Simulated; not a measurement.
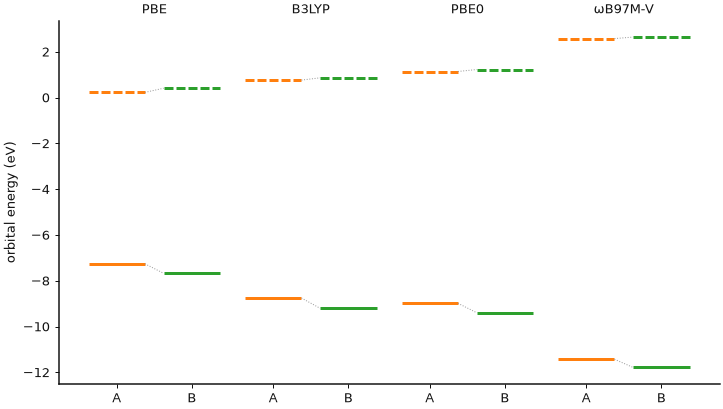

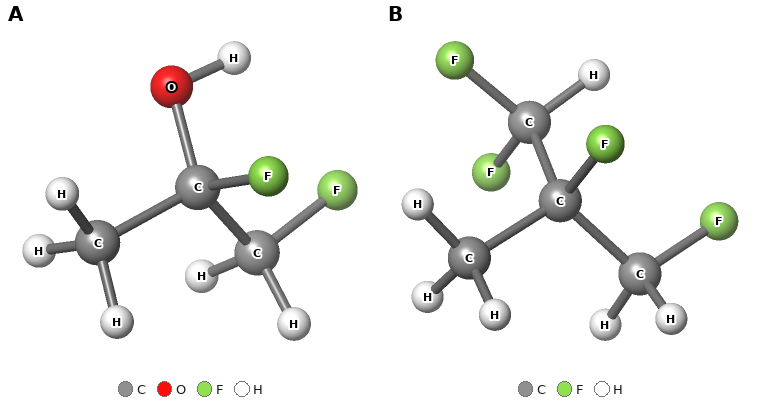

One change: A, C₃H₆F₂O (SMILES C[C@@](O)(F)CF), becomes B, C₄H₆F₄ (SMILES C[C@@](F)(CF)C(F)F). OH on C is replaced by CHF₂ (bound through C). HOMO (solid) and LUMO (dashed) computed in def2-TZVPP at PBE0-D4/def2-TZVP geometries, both minima by their frequencies, gas phase. Empty levels above zero depend strongly on the basis.

Question: What does the change do to HOMO and LUMO?

Answer: PBE: the HOMO falls by 0.42 eV, the LUMO rises by 0.18 eV, and the separation goes from 7.48 to 8.09 eV. B3LYP: the HOMO falls by 0.45 eV, the LUMO rises by 0.10 eV, and the separation goes from 9.52 to 10.07 eV. PBE0: the HOMO falls by 0.41 eV, the LUMO rises by 0.09 eV, and the separation goes from 10.12 to 10.62 eV. ωB97M-V: the HOMO falls by 0.36 eV, the LUMO rises by 0.07 eV, and the separation goes from 14.00 to 14.43 eV.

Question: Do the functionals agree on the effect?

Answer: They agree on the direction for both levels; the HOMO shift lies between −0.45 and −0.36 eV and the LUMO shift between 0.07 and 0.18 eV, while the separations themselves differ by up to 6.5 eV between functionals.

Caveats: one conformer of each flexible molecule.
